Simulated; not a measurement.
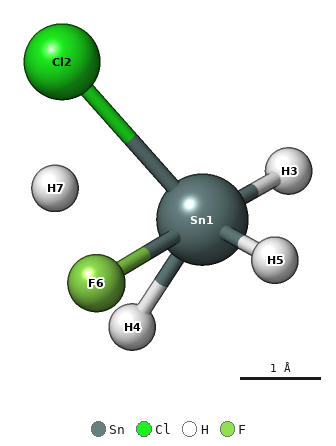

Figure 1. The input geometry (ball-and-stick view, seen at a tilt; atoms are numbered from 1 in the order of the input). Sticks mark near contacts. Bond lengths as drawn: Cl–Sn 2.76 Å, F–Sn 2.17 Å and H–Sn 1.74 Å.

## Geometry relaxation, with input and output: SnH4ClF

System: SnH4ClF.
Method: RHF/def2-SVP.

The input holds or restrains some coordinates. Forces given for the steps count only the free coordinates. It belongs to a series of runs on one base structure; here: pulled along the bonds that form and break, towards end A. Figures and captions count atoms from 1; the log counts them from 0 in places.

**What the program printed**
```
The last accepted step is kept in [file] (removed where the run ends without a failure and the disk answers)
Engine: dft, x86_64-unknown-linux-gnu
Functional definition: HF
  exchange = exact_x
  correlation = 0
904 factors; integrals over basis functions are off by at most 3.3e-4 eV
mean field evaluation 1: about -21067.8648 eV, gradient 2.8e1 eV
mean field evaluation 2: about -21067.9610 eV, gradient 2.8e1 eV
mean field evaluation 4: about -21069.7485 eV, gradient 2.0e0 eV
mean field evaluation 8: about -21069.7711 eV, gradient 3.8e-4 eV
mean field -21069.77106777 eV, -774.2998051369 hartree, gradient 2.3e-5 eV, S^2 0.000000; 0 other end points of the search recorded, 0 dependent functions left out
the calculation of the forces begins
reference -21069.77106777 eV, -774.2998051369 hartree; 26, 26 occupied and 52, 52 virtual orbitals, 904 factors
relax step   1: F+E_penalty+E_count = -21069.77106777 eV  Δ(F+E_penalty+E_count) = +0.000e0 eV  max|allowed force component| = 5.303e0 eV/Å  E_restraint = 26.05335397 eV  max|allowed force component, restraints' pulls added| = 2.667e1 eV/Å  Δτ_max = 0.0000 Å  (35 SCF iters, accepted)
  distance Sn 0 - F 5 = 2.1700 Å
  distance H 6 - Cl 1 = 1.7587 Å
  distance Sn 0 - Cl 1 = 2.7600 Å
  distance H 6 - F 5 = 1.3024 Å
these checks for a lower state are left out or cut short: starts, cluster_reference, orbital_swaps, neighbouring_geometries, increment
904 factors; integrals over basis functions are off by at most 7.2e-4 eV
mean field evaluation 16: about -21070.8017 eV, gradient 6.4e-1 eV
mean field -21070.80283731 eV, -774.3377219681 hartree, gradient 8.6e-5 eV, S^2 0.000000; 0 other end points of the search recorded, 0 dependent functions left out
the calculation of the forces begins
reference -21070.80283731 eV, -774.3377219681 hartree; 26, 26 occupied and 52, 52 virtual orbitals, 904 factors
relax step   2: F+E_penalty+E_count = -21070.80283731 eV  Δ(F+E_penalty+E_count) = -1.032e0 eV  max|allowed force component| = 5.603e0 eV/Å  E_restraint = 11.13329880 eV  max|allowed force component, restraints' pulls added| = 1.964e1 eV/Å  Δτ_max = 0.1942 Å  (39 SCF iters, accepted)
  distance Sn 0 - F 5 = 2.4793 Å
  distance H 6 - Cl 1 = 2.0401 Å
  distance Sn 0 - Cl 1 = 2.6965 Å
  distance H 6 - F 5 = 1.0944 Å
these checks for a lower state are left out or cut short: starts, cluster_reference, orbital_swaps, neighbouring_geometries, increment
904 factors; integrals over basis functions are off by at most 1.0e-3 eV
mean field -21071.56026434 eV, -774.3655568980 hartree, gradient 3.8e-5 eV, S^2 0.000000; 0 other end points of the search recorded, 0 dependent functions left out
the calculation of the forces begins
reference -21071.56026434 eV, -774.3655568980 hartree; 26, 26 occupied and 52, 52 virtual orbitals, 904 factors
relax step   3: F+E_penalty+E_count = -21071.56026434 eV  Δ(F+E_penalty+E_count) = -7.574e-1 eV  max|allowed force component| = 4.304e0 eV/Å  E_restraint = 3.45318523 eV  max|allowed force component, restraints' pulls added| = 1.118e1 eV/Å  Δτ_max = 0.1948 Å  (33 SCF iters, accepted)
  distance Sn 0 - F 5 = 2.7097 Å
  distance H 6 - Cl 1 = 2.3153 Å
  distance Sn 0 - Cl 1 = 2.5976 Å
  distance H 6 - F 5 = 0.9032 Å
these checks for a lower state are left out or cut short: starts, cluster_reference, orbital_swaps, neighbouring_geometries, increment
904 factors; integrals over basis functions are off by at most 1.0e-3 eV
mean field evaluation 32: about -21072.1491 eV, gradient 5.2e-1 eV
mean field -21072.14998106 eV, -774.3872285876 hartree, gradient 5.7e-5 eV, S^2 0.000000; 0 other end points of the search recorded, 0 dependent functions left out
the calculation of the forces begins
reference -21072.14998106 eV, -774.3872285876 hartree; 26, 26 occupied and 52, 52 virtual orbitals, 904 factors
relax step   4: F+E_penalty+E_count = -21072.14998106 eV  Δ(F+E_penalty+E_count) = -5.897e-1 eV  max|allowed force component| = 2.622e0 eV/Å  E_restraint = 0.50748177 eV  max|allowed force component, restraints' pulls added| = 5.943e0 eV/Å  Δτ_max = 0.1917 Å  (33 SCF iters, accepted)
  distance Sn 0 - F 5 = 2.9227 Å
  distance H 6 - Cl 1 = 2.4861 Å
  distance Sn 0 - Cl 1 = 2.4721 Å
  distance H 6 - F 5 = 0.8849 Å
these checks for a lower state are left out or cut short: starts, cluster_reference, orbital_swaps, neighbouring_geometries, increment
904 factors; integrals over basis functions are off by at most 1.0e-3 eV
mean field -21072.62782425 eV, -774.4047890010 hartree, gradient 6.5e-5 eV, S^2 0.000000; 0 other end points of the search recorded, 0 dependent functions left out
the calculation of the forces begins
reference -21072.62782425 eV, -774.4047890010 hartree; 26, 26 occupied and 52, 52 virtual orbitals, 904 factors
relax step   5: F+E_penalty+E_count = -21072.62782425 eV  Δ(F+E_penalty+E_count) = -4.778e-1 eV  max|allowed force component| = 3.258e-1 eV/Å  E_restraint = 0.00663000 eV  max|allowed force component, restraints' pulls added| = 6.374e-1 eV/Å  Δτ_max = 0.1901 Å  (32 SCF iters, accepted)
  distance Sn 0 - F 5 = 3.0606 Å
  distance H 6 - Cl 1 = 2.5819 Å
  distance Sn 0 - Cl 1 = 2.4117 Å
  distance H 6 - F 5 = 0.9055 Å
these checks for a lower state are left out or cut short: starts, cluster_reference, orbital_swaps, neighbouring_geometries, increment
904 factors; integrals over basis functions are off by at most 1.1e-3 eV
mean field -21072.67583653 eV, -774.4065534198 hartree, gradient 6.2e-5 eV, S^2 0.000000; 0 other end points of the search recorded, 0 dependent functions left out
the calculation of the forces begins
reference -21072.67583653 eV, -774.4065534198 hartree; 26, 26 occupied and 52, 52 virtual orbitals, 904 factors
relax step   6: F+E_penalty+E_count = -21072.67583653 eV  Δ(F+E_penalty+E_count) = -4.801e-2 eV  max|allowed force component| = 2.596e-1 eV/Å  E_restraint = 0.00345447 eV  max|allowed force component, restraints' pulls added| = 5.123e-1 eV/Å  Δτ_max = 0.1075 Å  (34 SCF iters, accepted)
  distance Sn 0 - F 5 = 3.0677 Å
  distance H 6 - Cl 1 = 2.5687 Å
  distance Sn 0 - Cl 1 = 2.4076 Å
  distance H 6 - F 5 = 0.9053 Å
these checks for a lower state are left out or cut short: starts, cluster_reference, orbital_swaps, neighbouring_geometries, increment
904 factors; integrals over basis functions are off by at most 1.1e-3 eV
mean field -21072.68874074 eV, -774.4070276407 hartree, gradient 6.2e-5 eV, S^2 0.000000; 0 other end points of the search recorded, 0 dependent functions left out
the calculation of the forces begins
reference -21072.68874074 eV, -774.4070276407 hartree; 26, 26 occupied and 52, 52 virtual orbitals, 904 factors
relax step   7: F+E_penalty+E_count = -21072.68874074 eV  Δ(F+E_penalty+E_count) = -1.290e-2 eV  max|allowed force component| = 2.443e-1 eV/Å  E_restraint = 0.00465216 eV  max|allowed force component, restraints' pulls added| = 6.543e-1 eV/Å  Δτ_max = 0.0580 Å  (34 SCF iters, accepted)
  distance Sn 0 - F 5 = 3.0682 Å
  distance H 6 - Cl 1 = 2.5670 Å
  distance Sn 0 - Cl 1 = 2.4061 Å
  distance H 6 - F 5 = 0.9032 Å
these checks for a lower state are left out or cut short: starts, cluster_reference, orbital_swaps, neighbouring_geometries, increment
904 factors; integrals over basis functions are off by at most 1.1e-3 eV
mean field evaluation 64: about -21072.6935 eV, gradient 5.1e-1 eV
mean field -21072.69427730 eV, -774.4072311054 hartree, gradient 6.3e-5 eV, S^2 0.000000; 0 other end points of the search recorded, 0 dependent functions left out
the calculation of the forces begins
reference -21072.69427730 eV, -774.4072311054 hartree; 26, 26 occupied and 52, 52 virtual orbitals, 904 factors
relax step   8: F+E_penalty+E_count = -21072.69427730 eV  Δ(F+E_penalty+E_count) = -5.537e-3 eV  max|allowed force component| = 3.606e-1 eV/Å  E_restraint = 0.00185502 eV  max|allowed force component, restraints' pulls added| = 7.843e-2 eV/Å  Δτ_max = 0.0562 Å  (35 SCF iters, accepted)
```

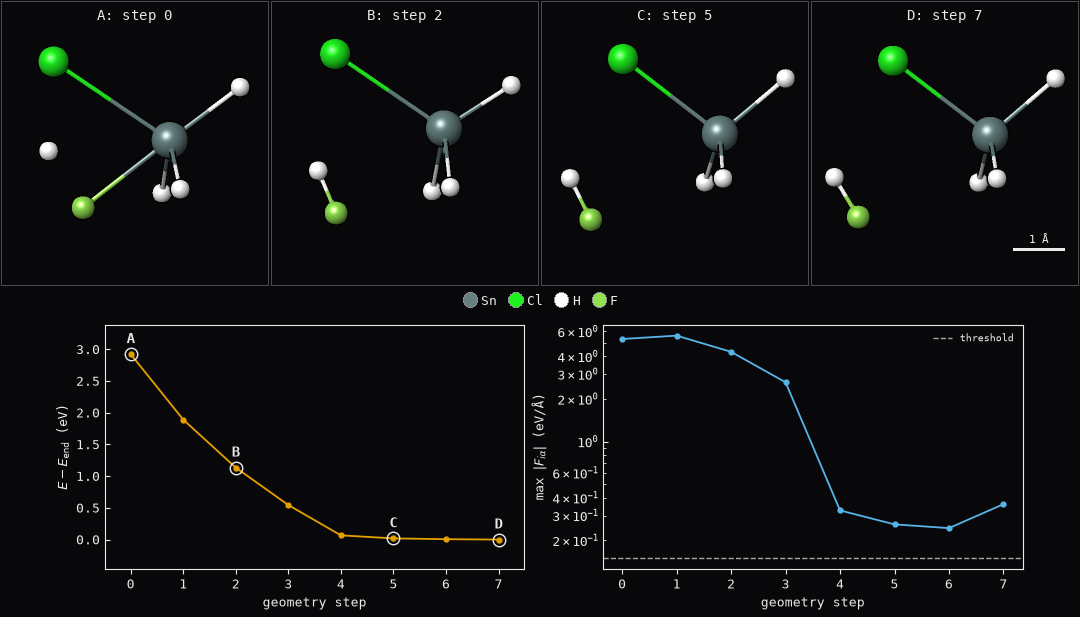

Figure 2. Frames of the restrained relaxation (ball-and-stick view, seen on its broad side) above the curves, on which the letters mark them (the first geometry is step 0 here and step 1 in the log).

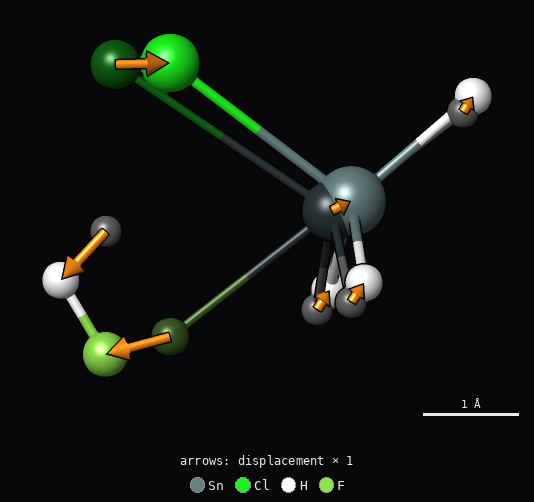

Figure 3. Start (faint) and end (solid) with the displacements as orange arrows, at true length (ball-and-stick view, seen on its broad side). The two geometries are laid on each other by the best rigid fit. The largest move after the best rigid fit is that of F6, 0.71 Å. Largest moves by element: F 0.71 Å, H 0.70 Å, Cl 0.58 Å, Sn 0.23 Å. Among the contacts that change: Sn1–F6 2.170 → 3.073 Å, F6–H7 1.302 → 0.911 Å, Sn1–Cl2 2.760 → 2.405 Å, Sn1–H4 1.739 → 1.694 Å. New bonds form: F6–H7 (1.30 → 0.91 Å). Bonds break: Sn1–F6 (2.17 → 3.07 Å). Among the angles that change: Cl2–Sn1–H3 109.4° → 102.5°, H4–Sn1–H5 109.5° → 115.7°, Cl2–Sn1–H4 109.5° → 107.3°. Over 7 geometry steps the energy falls by 2.923 eV. The largest force component goes from 5.3 to 0.36 eV/Å. (Atoms are counted from 1 in the order of the input.)

```
  distance Sn 0 - F 5 = 3.0735 Å
  distance H 6 - Cl 1 = 2.5675 Å
  distance Sn 0 - Cl 1 = 2.4047 Å
  distance H 6 - F 5 = 0.9112 Å
904 factors; integrals over basis functions are off by at most 1.1e-3 eV
mean field -21072.69427730 eV, -774.4072311054 hartree, gradient 6.3e-5 eV, S^2 0.000000; 1 other end points of the search recorded, 0 dependent functions left out
the calculation of the forces begins
reference -21072.69427730 eV, -774.4072311054 hartree; 26, 26 occupied and 52, 52 virtual orbitals, 904 factors
Total energy: -21072.69427730 eV, -774.4072311054 hartree
Atom 0 at     0.215694    -0.000000    -0.098533 Å, force     0.151188     0.000000     0.096572 eV/Å
Atom 1 at     0.297395    -0.000000     2.304771 Å, force    -0.117842    -0.000000    -0.178522 eV/Å
Atom 2 at     1.865007     0.000000    -0.522994 Å, force     0.023482    -0.000000    -0.022266 eV/Å
Atom 3 at    -0.547595     1.433850    -0.577724 Å, force    -0.014084     0.003068     0.021089 eV/Å
Atom 4 at    -0.547595    -1.433850    -0.577724 Å, force    -0.014084    -0.003068     0.021089 eV/Å
Atom 5 at    -2.611858     0.000000     1.106069 Å, force     0.036755     0.000000     0.360600 eV/Å
Atom 6 at    -2.244049     0.000000     1.939735 Å, force    -0.065415    -0.000000    -0.298562 eV/Å
Dipole moment:     0.064556    -0.000000    -0.328298 e Å
```

**Trajectory as extended XYZ (Å, eV, eV/Å), 8 frames, from step=1 to step=8**
```
7
Properties=species:S:1:pos:R:3:forces:R:3 step=1 energy=-21069.77107
Sn    0.0000    0.0000    0.0000   -0.4239   0.0000  -1.8789
Cl    0.0000    0.0000    2.7600   -1.2283   0.0000  -2.1142
H     1.6408    0.0000   -0.5794   -0.0363   0.0000   0.8782
H    -0.8195    1.4198   -0.5794    1.0619   0.0085   0.1406
H    -0.8195   -1.4198   -0.5794    1.0619  -0.0085   0.1406
F    -2.0593    0.0000    0.6842    0.4690   0.0000   5.3029
H    -1.5155    0.0000    1.8676   -0.9043   0.0000  -2.4694
7
Properties=species:S:1:pos:R:3:forces:R:3 step=2 energy=-21070.80284
Sn    0.1404    0.0000    0.0227   -3.0387   0.0000  -0.4875
Cl    0.1268    0.0000    2.7191   -0.1715   0.0000  -2.2327
H     1.6504    0.0000   -0.5724    1.6183   0.0000   0.0864
H    -0.8038    1.4157   -0.5757    1.2633  -0.7140   0.6296
H    -0.8038   -1.4157   -0.5757    1.2633   0.7140   0.6296
F    -2.2131    0.0000    0.8028    2.1109   0.0000   5.6031
H    -1.6699    0.0000    1.7529   -3.0456   0.0000  -4.2285
7
Properties=species:S:1:pos:R:3:forces:R:3 step=3 energy=-21071.56026
Sn    0.2382    0.0000    0.0570   -4.3043   0.0000  -0.0018
Cl    0.2497    0.0000    2.6546   -0.0084   0.0000  -2.1120
H     1.6856    0.0000   -0.5777    2.3893   0.0000  -0.3944
H    -0.7850    1.3992   -0.5619    1.3812  -0.9288   0.8279
H    -0.7850   -1.3992   -0.5619    1.3812   0.9288   0.8279
F    -2.3357    0.0000    0.9039   -0.6390   0.0000   0.0976
H    -1.8408    0.0000    1.6595   -0.2000   0.0000   0.7547
7
Properties=species:S:1:pos:R:3:forces:R:3 step=4 energy=-21072.14998
Sn    0.2622    0.0000    0.0619   -2.6221   0.0000  -0.5273
Cl    0.3535    0.0000    2.5324   -0.1577   0.0000  -1.2768
H     1.7600    0.0000   -0.5841    1.2673   0.0000  -0.0912
H    -0.7284    1.3648   -0.5254    0.9751  -0.5423   0.6638
H    -0.7284   -1.3648   -0.5254    0.9751   0.5423   0.6638
F    -2.5193    0.0000    0.9592   -1.0861   0.0000  -0.9911
H    -1.9727    0.0000    1.6551    0.6485   0.0000   1.5587
7
Properties=species:S:1:pos:R:3:forces:R:3 step=5 energy=-21072.62782
Sn    0.2305    0.0000   -0.0628    0.0691   0.0000   0.2996
Cl    0.3810    0.0000    2.3442   -0.1940   0.0000  -0.2803
H     1.8455    0.0000   -0.5606    0.1362   0.0000  -0.0807
H    -0.6295    1.3861   -0.4523    0.0396   0.3258  -0.1121
H    -0.6295   -1.3861   -0.4523    0.0396  -0.3258  -0.1121
F    -2.6384    0.0000    1.0032   -0.0393   0.0000   0.0905
H    -2.1326    0.0000    1.7542   -0.0513   0.0000   0.1952
7
Properties=species:S:1:pos:R:3:forces:R:3 step=6 energy=-21072.67584
Sn    0.2268    0.0000   -0.0857    0.0556   0.0000   0.2596
Cl    0.3380    0.0000    2.3193   -0.1540   0.0000  -0.2011
H     1.8596    0.0000   -0.5367    0.1038   0.0000  -0.0782
H    -0.5944    1.4059   -0.5116    0.0204   0.2010  -0.0758
H    -0.5944   -1.4059   -0.5116    0.0204  -0.2010  -0.0758
F    -2.6218    0.0000    1.0530   -0.0854   0.0000   0.0398
H    -2.1869    0.0000    1.8469    0.0392   0.0000   0.1314
7
Properties=species:S:1:pos:R:3:forces:R:3 step=7 energy=-21072.68874
Sn    0.2296    0.0000   -0.0969    0.0096   0.0000   0.2443
Cl    0.3098    0.0000    2.3079   -0.0853   0.0000  -0.1696
H     1.8672    0.0000   -0.5414    0.0781   0.0000  -0.0496
H    -0.5749    1.4184   -0.5311    0.0246   0.1130  -0.0654
H    -0.5749   -1.4184   -0.5311    0.0246  -0.1130  -0.0654
F    -2.6064    0.0000    1.0741   -0.1905   0.0000  -0.1061
H    -2.2233    0.0000    1.8921    0.1388   0.0000   0.2119
7
Properties=species:S:1:pos:R:3:forces:R:3 step=8 energy=-21072.69428
Sn    0.2157    0.0000   -0.0985    0.1512   0.0000   0.0966
Cl    0.2974    0.0000    2.3048   -0.1178   0.0000  -0.1785
H     1.8650    0.0000   -0.5230    0.0235   0.0000  -0.0223
H    -0.5476    1.4339   -0.5777   -0.0141   0.0031   0.0211
H    -0.5476   -1.4339   -0.5777   -0.0141  -0.0031   0.0211
F    -2.6119    0.0000    1.1061    0.0368   0.0000   0.3606
H    -2.2440    0.0000    1.9397   -0.0654   0.0000  -0.2986
```

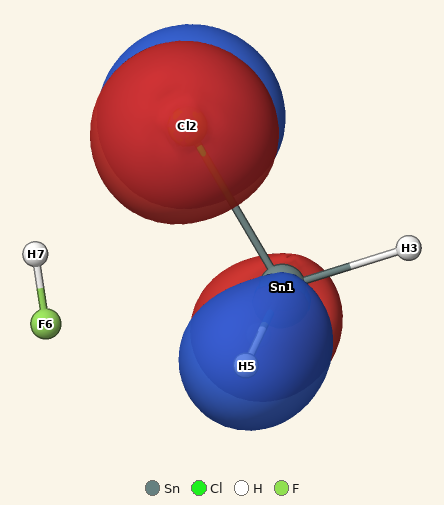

Figure 4. The HOMO−1 at ±0.1 Å⁻³ᐟ² (red and blue are the two phases), seen face on. Its energy is −11.85 eV.

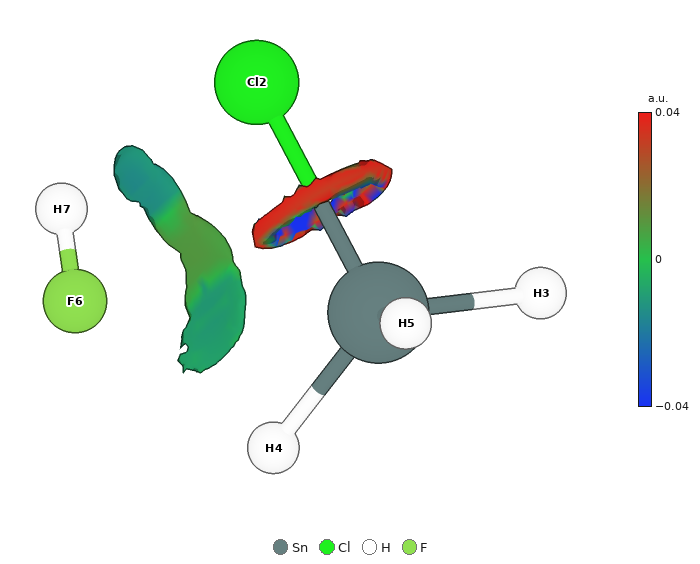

Figure 5. Non-covalent interaction (NCI) plot: the surface where the reduced density gradient is 0.5, for densities under 0.05 a.u., coloured by sign(λ₂)ρ; seen at a tilt. H7···Cl2 (2.6 Å): a hydrogen bond (blue, attractive)

This output came from the following input.

**The input**
```yaml
crystal:
  periodic: [false, false, false]
  atoms:
    - { symbol: Sn, position_ang: [0.0, 0.0, 0.0] }
    - { symbol: Cl, position_ang: [0.0, 0.0, 2.76] }
    - { symbol: H, position_ang: [1.6408, 0.0, -0.5794] }
    - { symbol: H, position_ang: [-0.8195, 1.4198, -0.5794] }
    - { symbol: H, position_ang: [-0.8195, -1.4198, -0.5794] }
    - { symbol: F, position_ang: [-2.0593, 0.0, 0.6842] }
    - { symbol: H, position_ang: [-1.5155, 0.0, 1.8676] }
basis:
  gaussian: { orbitals: def2-SVP }
hamiltonian:
  xc: hf
relax:
  f_tol: 0.15
  max_steps: 25
  restrain:
    - { distance: [0, 5], at: 3.07, k: 30.0 }
    - { distance: [6, 1], at: 2.57, k: 30.0 }
    - { distance: [0, 1], at: 2.41, k: 30.0 }
    - { distance: [6, 5], at: 0.92, k: 30.0 }
output:
  orbitals: {}
```

Launched with:
```bash
dft run input.yaml --threads 1 --pin off --max-ram 2048MiB --backend cpu --events-out ev --progress --plain --runs-dir out
```

**Summary**

```json
{"quantity": "outcome", "value": "converged under the restraints of the input"}
{"quantity": "total energy", "value": "−21072.6943 eV"}
{"quantity": "mean-field energy", "value": "−21072.6943 eV"}
{"quantity": "largest force (length of the vector) at the end, held atoms and coordinates included", "value": "0.362 eV/Å"}
{"quantity": "hardware", "value": "1 thread of Intel Xeon @ 2.50GHz (Skylake/Cascade Lake), 32 GiB of memory available, shared host"}
{"quantity": "wall time", "value": "22 s"}
{"quantity": "peak memory", "value": "0.17 GiB"}
```
